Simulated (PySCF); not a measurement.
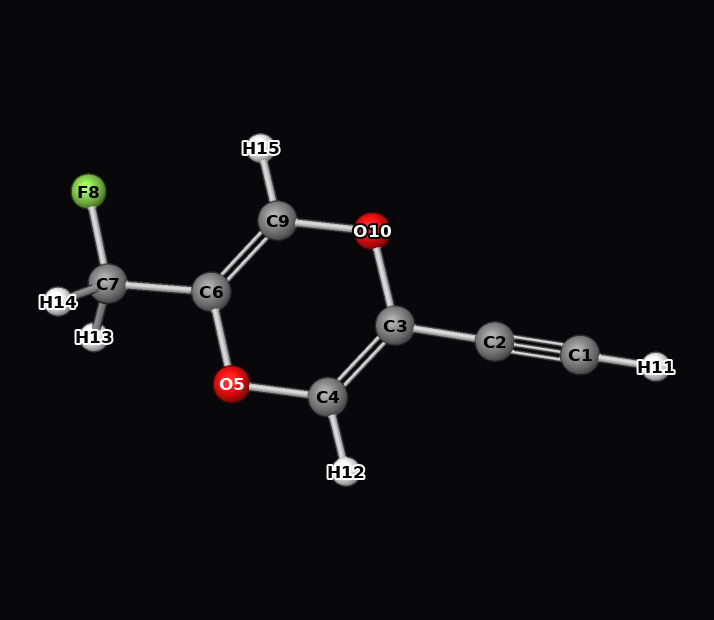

The questions are on isotropic NMR shieldings of the H atoms. The geometry was computed by an optimisation with PBE0-D3(BJ)/def2-SVP. No frequency run is at hand to confirm it as a minimum. Method: GIAO PBE0/pcSseg-1 NMR shielding, non-relativistic, IEF-PCM chloroform (PySCF 2.14.0).

List the isotropic NMR shieldings of the H atoms.

```json
{"atom": "H11", "σ (ppm)": "27.59"}
{"atom": "H12", "σ (ppm)": "25.14"}
{"atom": "H13", "σ (ppm)": "26.52"}
{"atom": "H14", "σ (ppm)": "26.50"}
{"atom": "H15", "σ (ppm)": "25.56"}
```

The PBE0/pcSseg-1 NMR shielding run behind this (15 atoms in its input) needed 77 s of wall time on one thread (processor not recorded).
